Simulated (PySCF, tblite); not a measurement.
# C4H4O2: bond homolysis, EPR parameters, part 3 of 4

tblite 0.8.0 and PySCF 2.14.0. Atoms count from 0. Earlier steps stand in the parts before.

### Step 19. Single point (C3HO2 radical, O=[C]C=C=O): M06-2X/def2-TZVP

Geometry: PBE0-D3(BJ)/def2-SVP.

Job settings and geometry (Å):

```
{"job": {"kind": "sp", "xc": "M06-2X", "basis": "def2-TZVP", "grid": 3}, "charge": 0, "multiplicity": 2}
O     -0.817139     0.622339    -0.611111
C      0.261103     0.301913    -0.283999
C      1.339703    -0.284595     0.314114
C      2.159613     0.481634    -0.464325
O      3.079455     0.991034    -0.980821
H      1.486802    -1.049694     1.096316
```

Log:

```text
coarse grid: 28376 points
cycle   1  E = -265.0859817065  dE =  1.245e+00  |g| = 6.624e-01  |ddm| = 1.781e+00
cycle   2  E = -264.6151748616  dE =  4.708e-01  |g| = 1.348e+00  |ddm| = 1.326e+00
cycle   3  E = -265.2672642724  dE = -6.521e-01  |g| = 5.351e-02  |ddm| = 8.385e-01
cycle   4  E = -265.2682677745  dE = -1.004e-03  |g| = 3.580e-02  |ddm| = 6.559e-02
cycle   5  E = -265.2689151174  dE = -6.473e-04  |g| = 9.917e-03  |ddm| = 3.785e-02
cycle   6  E = -265.2690141033  dE = -9.899e-05  |g| = 3.829e-03  |ddm| = 1.981e-02
cycle   7  E = -265.2690428029  dE = -2.870e-05  |g| = 1.538e-03  |ddm| = 1.515e-02
cycle   8  E = -265.2690474265  dE = -4.624e-06  |g| = 5.450e-04  |ddm| = 6.931e-03
final grid: 80328 points
cycle   9  E = -265.2696469052  dE = -5.935e-06  |g| = 1.117e-03  |ddm| = 1.211e-02
cycle  10  E = -265.2696468696  dE =  3.561e-08  |g| = 1.379e-03  |ddm| = 2.121e-03
cycle  11  E = -265.2696474899  dE = -6.203e-07  |g| = 2.550e-04  |ddm| = 8.238e-04
cycle  12  E = -265.2696475172  dE = -2.737e-08  |g| = 1.602e-04  |ddm| = 3.397e-04
cycle  13  E = -265.2696475321  dE = -1.487e-08  |g| = 4.277e-05  |ddm| = 1.713e-04
cycle  14  E = -265.2696475341  dE = -1.997e-09  |g| = 1.951e-05  |ddm| = 8.267e-05
converged SCF energy = -265.2696475341
```

Run time: 36 s. Hardware: 1 thread of AMD EPYC, shared host.

### Step 20. Geometry optimisation with GFN2-xTB

This step treats C₄H₃O₂ radical, labelled `COc1[c]c1=O` (the label fixes atoms and charge, not where charge and spin sit).

Job settings and geometry (Å):

```
{"job": {"kind": "relax", "xc": "GFN2-xTB", "basis": "xTB"}, "charge": 0, "multiplicity": 2}
C     -1.662100    -0.132300     0.067300
O     -0.716800     0.613200    -0.688400
C      0.553300     0.346000    -0.352300
C      1.356900    -0.354700     0.416900
C      1.952500     0.529800    -0.493700
O      2.900100     1.040600    -1.026700
H     -1.608500     0.117500     1.134600
H     -2.647400     0.187100    -0.305500
H     -1.533400    -1.216100    -0.074900
```

Log:

```text
step      E/eV     max force
  0    -490.96885    4.207
  1    -490.83751    6.667
  2    -491.08346    1.206
  3    -491.08999    1.384
  4    -491.10692    0.310
  5    -491.11227    0.299
  6    -491.12410    0.568
  7    -491.12914    0.418
  8    -491.13419    0.221
  9    -491.13817    0.196
 10    -491.14294    0.345
 11    -491.14748    0.317
 12    -491.15135    0.140
 13    -491.15366    0.129
 14    -491.15556    0.196
 15    -491.15831    0.257
 16    -491.16178    0.249
 17    -491.16469    0.160
 18    -491.16644    0.118
 19    -491.16761    0.102
 20    -491.16853    0.089
 21    -491.16917    0.067
 22    -491.16945    0.034
 23    -491.16956    0.028
 24    -491.16965    0.026
 25    -491.16970    0.018
 26    -491.16973    0.008
```

Along the way: (the energy doesn't fall at every step)

```csv
step,energy from step 0 (eV),largest force (eV/Å)
0,0.0000,4.2071
1,0.1313,6.6672
2,-0.1146,1.2062
3,-0.1211,1.3837
4,-0.1381,0.3103
5,-0.1434,0.2988
6,-0.1553,0.5684
7,-0.1603,0.4183
8,-0.1653,0.2206
9,-0.1693,0.1965
10,-0.1741,0.3451
11,-0.1786,0.3165
12,-0.1825,0.1403
13,-0.1848,0.1294
14,-0.1867,0.1956
15,-0.1895,0.2571
16,-0.1929,0.2488
17,-0.1958,0.1604
18,-0.1976,0.1184
19,-0.1988,0.1024
20,-0.1997,0.0888
21,-0.2003,0.0675
22,-0.2006,0.0337
23,-0.2007,0.0280
24,-0.2008,0.0260
25,-0.2009,0.0178
26,-0.2009,0.0077
```

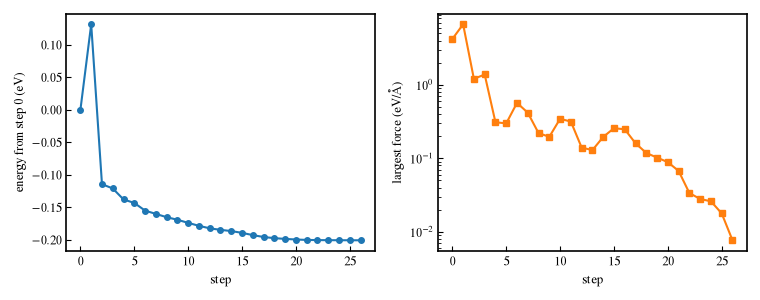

Energy and force, step by step.

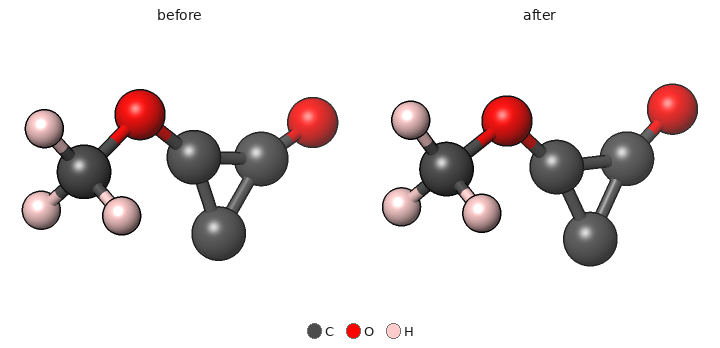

Before and after, at one scale.

Close pairs (by a distance rule), those that changed most:

| bond | before (Å) | after (Å) | change (Å) |
| --- | --- | --- | --- |
| C2–C4 | 1.418 | 1.478 | +0.060 |
| O1–C2 | 1.341 | 1.299 | -0.042 |
| C2–C3 | 1.315 | 1.347 | +0.033 |
| C4–O5 | 1.201 | 1.187 | -0.015 |
| C0–H7 | 1.101 | 1.087 | -0.014 |
| C3–C4 | 1.402 | 1.411 | +0.009 |
| C0–O1 | 1.421 | 1.431 | +0.009 |
| C0–H8 | 1.101 | 1.092 | -0.009 |

The final coordinates are the input of the step that follows.

### Step 21. Harmonic vibrations with GFN2-xTB

Job settings and geometry (Å):

```
{"job": {"kind": "ir", "xc": "GFN2-xTB", "basis": "xTB"}, "charge": 0, "multiplicity": 2}
C     -1.704228    -0.115435     0.055722
O     -0.628512     0.547063    -0.615481
C      0.572332     0.231154    -0.233466
C      1.534262    -0.394713     0.472441
C      1.997700     0.522565    -0.494999
O      2.761167     1.155600    -1.146405
H     -1.689417     0.117940     1.121957
H     -2.615860     0.262861    -0.400393
H     -1.632887    -1.195913    -0.082072
```

Log:

```text
mode    cm-1     km/mol
  1      63.7      0.60
  2     100.3      1.05
  3     154.8      1.60
  4     326.6     10.15
  5     419.1     39.52
  6     512.3      9.22
  7     512.9      9.09
  8     777.1      8.74
  9     942.7     17.90
 10     988.9      4.10
 11    1096.4    137.30
 12    1106.3      1.59
 13    1147.2     30.32
 14    1386.2      1.10
 15    1445.0     12.56
 16    1454.2      7.27
 17    1717.4    767.00
 18    2076.5    446.29
 19    2985.9     14.34
 20    2992.1     16.44
 21    3048.3      2.82
ZPE 151.054  H(298)-E 170.282  G(298)-E 70.571 kJ/mol  S 334.43 J/(mol K)
```

The strongest bands and the atoms that carry them (share of the mass-weighted mode):

```
cm⁻¹  km/mol                               atoms
 419    39.5  C2 48 %, C3 18 %, C4 15 %, O1 14 %
 943    17.9  C2 27 %, C0 22 %, C3 17 %, O5 15 %
1096   137.3  O1 33 %, C3 30 %, C2 15 %, C0 10 %
1147    30.3  H7 32 %, O1 21 %, C0 15 %, H8 12 %
1717   767.0  C2 54 %, C3 19 %, O5 11 %, C4 11 %
2076   446.3           C4 58 %, O5 19 %, C2 13 %
2986    14.3                    H6 48 %, H8 43 %
2992    16.4                    H8 51 %, H6 45 %
```

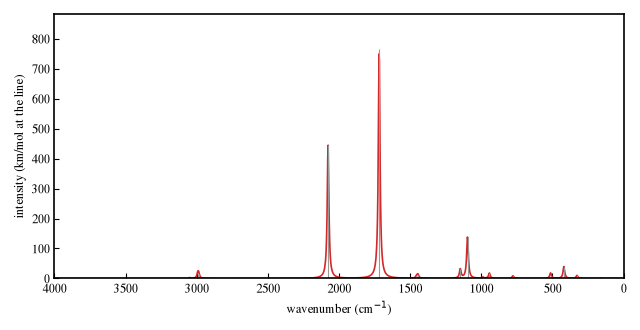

The infrared spectrum from these modes, unscaled. Lines are broadened to a width of 14 cm⁻¹ (Lorentzian).

### Step 22. Optimising the geometry at PBE0-D3(BJ)/def2-SVP

This step treats C₄H₃O₂ radical, labelled `COc1[c]c1=O` (the label fixes atoms and charge, not where charge and spin sit).

The job, as its differences from that of step 21:

```diff
@@ -1,2 +1,2 @@
-{"job": {"kind": "ir", "xc": "GFN2-xTB", "basis": "xTB"}, "charge": 0, "multiplicity": 2}
+{"job": {"xc": "PBE0", "basis": "def2-SVP", "d3": "d3bj", "grid": 1, "kind": "geom"}, "charge": 0, "multiplicity": 2}
 C     -1.704228    -0.115435     0.055722
```

Log:

```text
step   0  E = -303.94927012  max force = 0.009632
step   1  E = -303.95017741  max force = 0.009701
step   2  E = -303.95052758  max force = 0.003166
step   3  E = -303.95057656  max force = 0.001161
step   4  E = -303.95060793  max force = 0.000886
step   5  E = -303.95062925  max force = 0.001374
step   6  E = -303.95064398  max force = 0.001451
step   7  E = -303.95065553  max force = 0.000861
step   8  E = -303.95066404  max force = 0.000463
step   9  E = -303.95066878  max force = 0.000321
optimisation converged
```

Wall time 1.8 min (1 thread of AMD EPYC, shared host).

Along the way:

| step | energy from step 0 (eV) | largest force component (eV/Å) |
| --- | --- | --- |
| 0 | 0.0000 | 0.4953 |
| 1 | -0.0247 | 0.4988 |
| 2 | -0.0342 | 0.1628 |
| 3 | -0.0356 | 0.0597 |
| 4 | -0.0364 | 0.0456 |
| 5 | -0.0370 | 0.0707 |
| 6 | -0.0374 | 0.0746 |
| 7 | -0.0377 | 0.0443 |
| 8 | -0.0379 | 0.0238 |
| 9 | -0.0381 | 0.0165 |

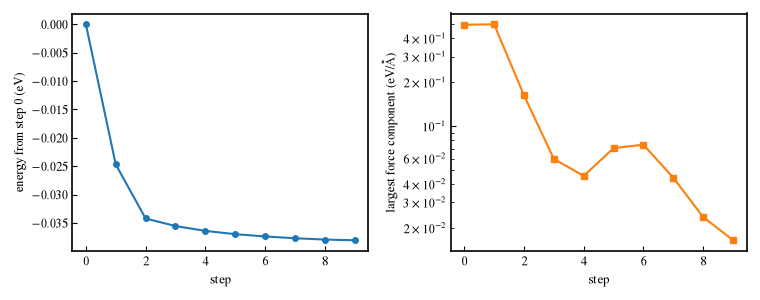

Energy and force, step by step.

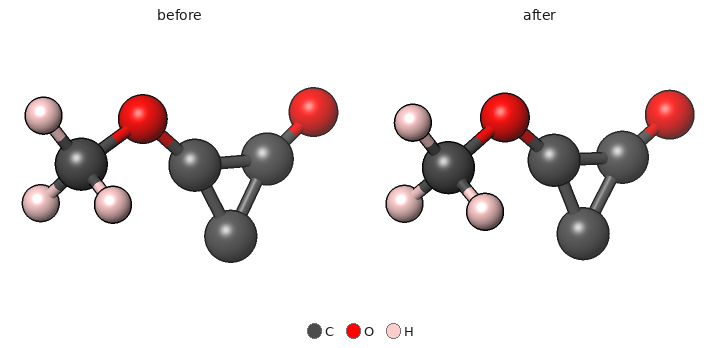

The geometry before (left) and after (right).

Distances of close pairs at the start and the end, largest changes first:

| bond | before (Å) | after (Å) | change (Å) |
| --- | --- | --- | --- |
| C3–C4 | 1.411 | 1.431 | +0.020 |
| C2–C4 | 1.478 | 1.469 | -0.009 |
| C0–H8 | 1.092 | 1.100 | +0.008 |
| C0–H6 | 1.092 | 1.100 | +0.008 |
| C0–H7 | 1.087 | 1.095 | +0.008 |
| O1–C2 | 1.299 | 1.294 | -0.005 |
| C2–C3 | 1.347 | 1.345 | -0.002 |
| C4–O5 | 1.187 | 1.188 | +0.002 |

The final coordinates are the input of the step that follows.

| at the end point | value |
| --- | --- |
| point group (found at 0.08 Å tolerance) | Cs |
| rotational constants (GHz, main isotopes) | 15.046, 2.177, 1.926 |
| dipole moment (D) | 4.67 |
| ⟨S²⟩ | 0.755 |

### Step 23. Single point (C₄H₃O₂ radical, COc1[c]c1=O): M06-2X/def2-TZVP

Geometry: PBE0-D3(BJ)/def2-SVP.

Job settings and geometry (Å):

```
{"job": {"kind": "sp", "xc": "M06-2X", "basis": "def2-TZVP", "grid": 3}, "charge": 0, "multiplicity": 2}
C     -1.682181    -0.055956     0.152150
O     -0.667287     0.600234    -0.615354
C      0.547524     0.249559    -0.339831
C      1.451371    -0.474161     0.345227
C      1.976054     0.440825    -0.622213
O      2.805412     1.011787    -1.253229
H     -1.532491     0.138642     1.224390
H     -2.637674     0.364993    -0.178444
H     -1.659581    -1.139413    -0.036557
```

Log:

```text
coarse grid: 38496 points
cycle   1  E = -304.3687516172  dE =  1.473e+00  |g| = 5.833e-01  |ddm| = 1.887e+00
cycle   2  E = -304.0683187124  dE =  3.004e-01  |g| = 1.084e+00  |ddm| = 1.206e+00
cycle   3  E = -304.5044097834  dE = -4.361e-01  |g| = 1.133e-01  |ddm| = 9.026e-01
cycle   4  E = -304.5082361640  dE = -3.826e-03  |g| = 6.768e-02  |ddm| = 1.390e-01
cycle   5  E = -304.5102816644  dE = -2.046e-03  |g| = 1.329e-02  |ddm| = 7.160e-02
cycle   6  E = -304.5103593561  dE = -7.769e-05  |g| = 7.647e-03  |ddm| = 1.830e-02
cycle   7  E = -304.5103913154  dE = -3.196e-05  |g| = 2.344e-03  |ddm| = 9.930e-03
cycle   8  E = -304.5103972042  dE = -5.889e-06  |g| = 1.015e-03  |ddm| = 5.733e-03
final grid: 114064 points
cycle   9  E = -304.5111603839  dE = -7.345e-06  |g| = 1.136e-03  |ddm| = 9.241e-03
cycle  10  E = -304.5111605214  dE = -1.375e-07  |g| = 1.421e-03  |ddm| = 2.041e-03
cycle  11  E = -304.5111612435  dE = -7.221e-07  |g| = 3.070e-04  |ddm| = 9.657e-04
cycle  12  E = -304.5111613227  dE = -7.919e-08  |g| = 2.177e-04  |ddm| = 5.744e-04
cycle  13  E = -304.5111613731  dE = -5.042e-08  |g| = 9.182e-05  |ddm| = 3.693e-04
cycle  14  E = -304.5111613867  dE = -1.356e-08  |g| = 4.011e-05  |ddm| = 2.569e-04
cycle  15  E = -304.5111613903  dE = -3.579e-09  |g| = 1.630e-05  |ddm| = 1.473e-04
converged SCF energy = -304.5111613903
```

Run time: 81 s. Hardware: 1 thread of AMD EPYC, shared host; peak memory 0.67 GiB.

### Step 24. Optimising the geometry with GFN2-xTB

This step treats C4H3O2 radical, labelled `[CH2]Oc1cc1=O` (the label fixes atoms and charge, not where charge and spin sit).

Job settings and geometry (Å):

```
{"job": {"kind": "relax", "xc": "GFN2-xTB", "basis": "xTB"}, "charge": 0, "multiplicity": 2}
C     -1.662100    -0.132300     0.067300
O     -0.716800     0.613200    -0.688400
C      0.553300     0.346000    -0.352300
C      1.356900    -0.354700     0.416900
C      1.952500     0.529800    -0.493700
O      2.900100     1.040600    -1.026700
H     -2.658400     0.183900    -0.321600
H     -1.530900    -1.200200    -0.068600
H      1.460200    -1.122100     1.227600
```

Log:

```text
step      E/eV     max force
  0    -490.57178    4.587
  1    -490.60315    5.814
  2    -490.87205    1.834
  3    -490.92411    2.037
  4    -490.98320    0.754
  5    -491.03058    0.460
  6    -491.06025    0.480
  7    -491.07290    0.270
  8    -491.07783    0.223
  9    -491.08138    0.163
 10    -491.08442    0.182
 11    -491.08777    0.191
 12    -491.09117    0.154
 13    -491.09435    0.162
 14    -491.09759    0.161
 15    -491.10157    0.181
 16    -491.10634    0.231
 17    -491.11067    0.215
 18    -491.11407    0.150
 19    -491.11692    0.168
 20    -491.12009    0.181
 21    -491.12310    0.274
 22    -491.12689    0.371
 23    -491.12994    0.195
 24    -491.13442    0.153
 25    -491.13732    0.146
 26    -491.13942    0.125
 27    -491.14020    0.089
 28    -491.14065    0.052
 29    -491.14107    0.063
 30    -491.14165    0.076
 31    -491.14226    0.076
 32    -491.14281    0.060
 33    -491.14313    0.050
 34    -491.14328    0.034
 35    -491.14338    0.024
 36    -491.14345    0.028
 37    -491.14354    0.032
 38    -491.14366    0.047
 39    -491.14383    0.060
 40    -491.14402    0.056
 41    -491.14420    0.043
 42    -491.14435    0.032
 43    -491.14444    0.021
 44    -491.14448    0.016
 45    -491.14451    0.016
 46    -491.14453    0.014
 47    -491.14455    0.012
 48    -491.14457    0.010
 49    -491.14457    0.005
```

Relaxation path: (not every step is listed)

```csv
step,energy from step 0 (eV),largest force (eV/Å)
0,0.0000,4.5865
1,-0.0314,5.8143
2,-0.3003,1.8340
3,-0.3523,2.0367
4,-0.4114,0.7544
5,-0.4588,0.4597
6,-0.4885,0.4804
7,-0.5011,0.2704
8,-0.5061,0.2230
11,-0.5160,0.1915
14,-0.5258,0.1610
17,-0.5389,0.2150
20,-0.5483,0.1812
23,-0.5582,0.1951
26,-0.5676,0.1254
29,-0.5693,0.0629
32,-0.5710,0.0603
35,-0.5716,0.0242
38,-0.5719,0.0470
41,-0.5724,0.0426
44,-0.5727,0.0162
45,-0.5727,0.0165
46,-0.5727,0.0143
47,-0.5728,0.0122
48,-0.5728,0.0099
49,-0.5728,0.0047
```

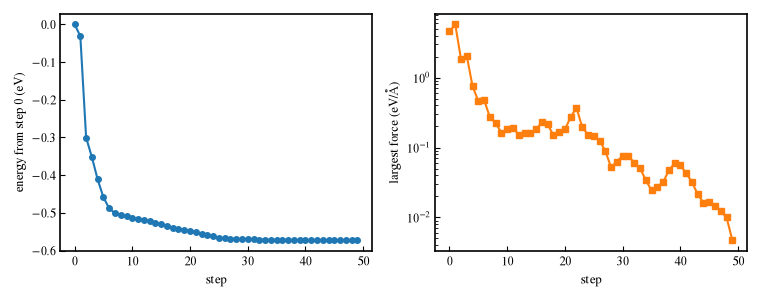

Energy and force, step by step.

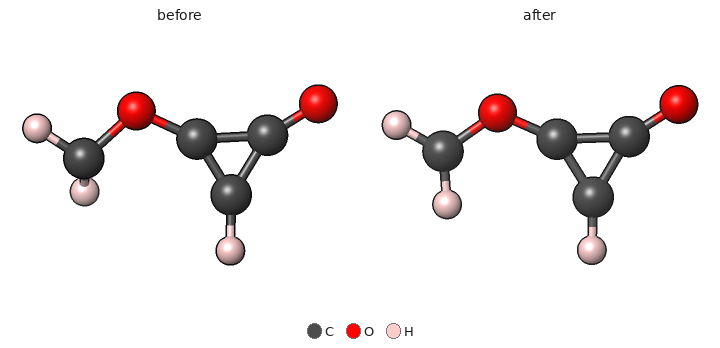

The geometry before (left) and after (right).

Close pairs (by a distance rule), those that changed most:

```
 bond  before (Å)  after (Å)  change (Å)
C0–O1       1.421      1.340      -0.081
C2–C3       1.315      1.374      +0.059
C3–H8       1.121      1.066      -0.055
C0–H6       1.115      1.070      -0.045
O1–C2       1.341      1.308      -0.033
C2–C4       1.418      1.446      +0.028
C3–C4       1.402      1.419      +0.017
C0–H7       1.084      1.074      -0.011
```

The next job starts from the end point, and lists it.

### Step 25. Harmonic vibrations with GFN2-xTB

Job settings and geometry (Å):

```
{"job": {"kind": "ir", "xc": "GFN2-xTB", "basis": "xTB"}, "charge": 0, "multiplicity": 2}
C     -1.704177    -0.154424    -0.177899
O     -0.707357     0.572733    -0.701092
C      0.538823     0.327557    -0.389943
C      1.388879    -0.464143     0.343568
C      1.964952     0.555151    -0.458238
O      2.882150     1.175500    -0.898147
H     -2.687576     0.123501    -0.494493
H     -1.502573    -0.956015     0.507457
H      1.481547    -1.275649     1.029273
```

Log:

```text
mode    cm-1     km/mol
  1     119.8      0.01
  2     180.0      1.80
  3     294.8      0.02
  4     342.2     41.12
  5     373.3      5.65
  6     414.4     16.92
  7     536.2     10.74
  8     562.5     21.94
  9     669.1     60.22
 10     741.5     18.81
 11     867.5      5.59
 12    1027.8      6.85
 13    1090.7      2.07
 14    1135.6     63.71
 15    1200.3      4.54
 16    1343.1      2.39
 17    1630.0    379.75
 18    2077.4    914.16
 19    3125.6     15.13
 20    3175.2      1.14
 21    3202.9      3.52
ZPE 144.209  H(298)-E 163.295  G(298)-E 65.139 kJ/mol  S 329.22 J/(mol K)
```

Which atoms move in the most intense modes:

| cm⁻¹ | km/mol | atoms |
| --- | --- | --- |
| 342 | 41.1 | H6 62 % |
| 414 | 16.9 | H7 45 %, O1 19 %, C0 17 % |
| 562 | 21.9 | C4 58 %, O5 13 %, C2 12 % |
| 669 | 60.2 | H8 62 %, C3 26 % |
| 742 | 18.8 | O1 32 %, H8 19 %, C4 16 %, C3 10 % |
| 1136 | 63.7 | C0 25 %, O1 22 %, C2 20 %, C3 14 % |
| 1630 | 379.8 | C2 56 %, C3 19 % |
| 2077 | 914.2 | C4 65 %, O5 20 % |

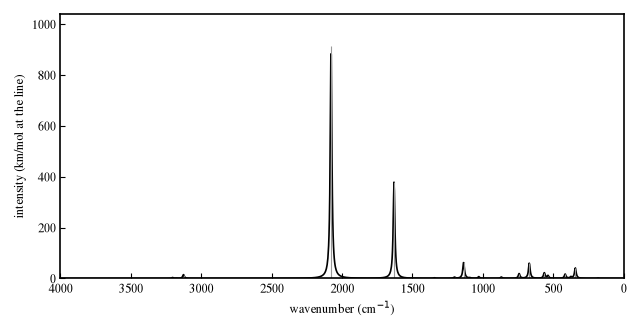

The infrared spectrum from these modes, unscaled. Lines are broadened to a width of 14 cm⁻¹ (Lorentzian).

### Step 26. Relaxing the molecule at PBE0-D3(BJ)/def2-SVP

This step treats C4H3O2 radical, labelled `[CH2]Oc1cc1=O` (the label fixes atoms and charge, not where charge and spin sit).

The job, as its differences from that of step 25:

```diff
@@ -1,2 +1,2 @@
-{"job": {"kind": "ir", "xc": "GFN2-xTB", "basis": "xTB"}, "charge": 0, "multiplicity": 2}
+{"job": {"xc": "PBE0", "basis": "def2-SVP", "d3": "d3bj", "grid": 1, "kind": "geom"}, "charge": 0, "multiplicity": 2}
 C     -1.704177    -0.154424    -0.177899
```

Log:

```text
step   0  E = -303.94896586  max force = 0.021255
step   1  E = -303.94966098  max force = 0.013183
step   2  E = -303.95052618  max force = 0.009229
step   3  E = -303.95110241  max force = 0.005360
step   4  E = -303.95128542  max force = 0.003237
step   5  E = -303.95139081  max force = 0.001115
step   6  E = -303.95140139  max force = 0.000616
step   7  E = -303.95140881  max force = 0.000379
optimisation converged
```

Wall time 94 s (1 thread of AMD EPYC, shared host).

Along the way:

```
step  energy from step 0 (eV)  largest force component (eV/Å)
   0                   0.0000                          1.0930
   1                  -0.0189                          0.6779
   2                  -0.0425                          0.4746
   3                  -0.0581                          0.2756
   4                  -0.0631                          0.1665
   5                  -0.0660                          0.0573
   6                  -0.0663                          0.0317
   7                  -0.0665                          0.0195
```

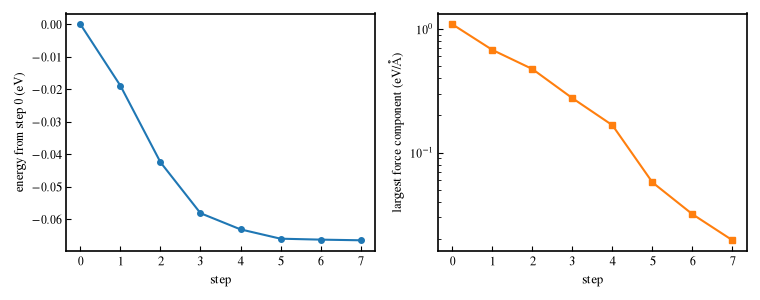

Energy and force, step by step.

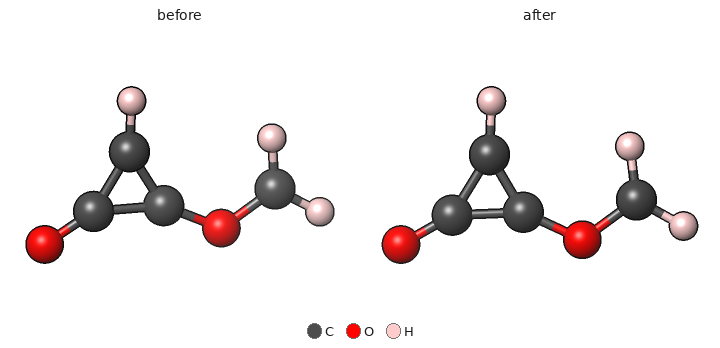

Before and after, at one scale.

Close pairs (by a distance rule), those that changed most:

```csv
bond,before (Å),after (Å),change (Å)
C3–H8,1.066,1.091,+0.025
C2–C3,1.374,1.351,-0.023
C0–O1,1.340,1.360,+0.020
C3–C4,1.419,1.439,+0.020
C0–H6,1.070,1.086,+0.016
C0–H7,1.074,1.090,+0.016
C2–C4,1.446,1.435,-0.011
O1–C2,1.308,1.314,+0.006
```

The next job starts from the end point, and lists it.

| at the end point | value |
| --- | --- |
| rotational constants (GHz, main isotopes) | 14.489, 2.219, 1.924 |
| dipole moment (D) | 5.01 |
| ⟨S²⟩ | 0.755 |

[end of part 3 of 4]
